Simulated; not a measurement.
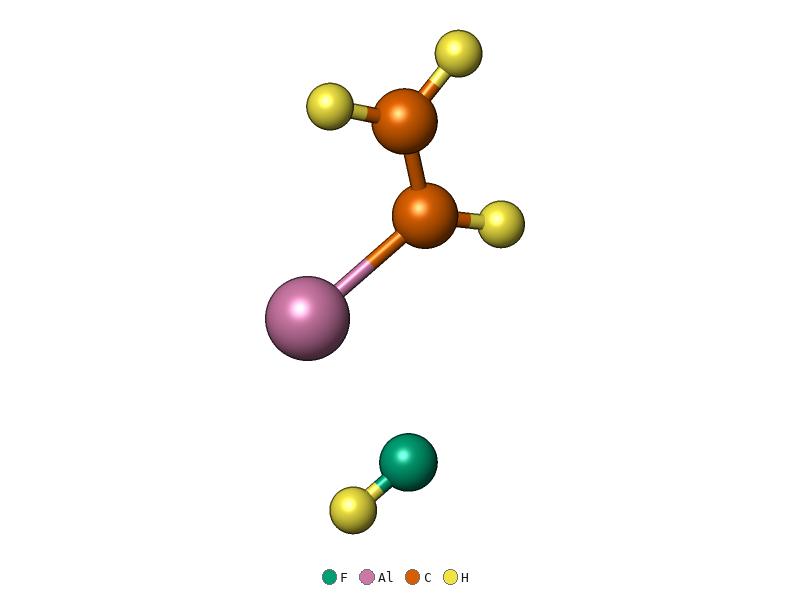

The geometry was computed by an optimisation with PBE0-D4/def2-TZVP. No frequency run is at hand to confirm it as a minimum. Properties computed with RKS PBE0-D4/def2-TZVPP.

What is the HOMO energy (Kohn–Sham orbital)?

Answer. −5.55 eV.

Give the dispersion correction at this level.

Answer. −12.3 kJ/mol.

Estimate the LUMO energy (Kohn–Sham orbital).

Answer. −1.40 eV.

The PBE0-D4/def2-TZVPP run behind this (8 atoms in its input) needed 2.6 s of wall time on 2 threads of Arm Neoverse V1. The host was shared, and the program was a development build.
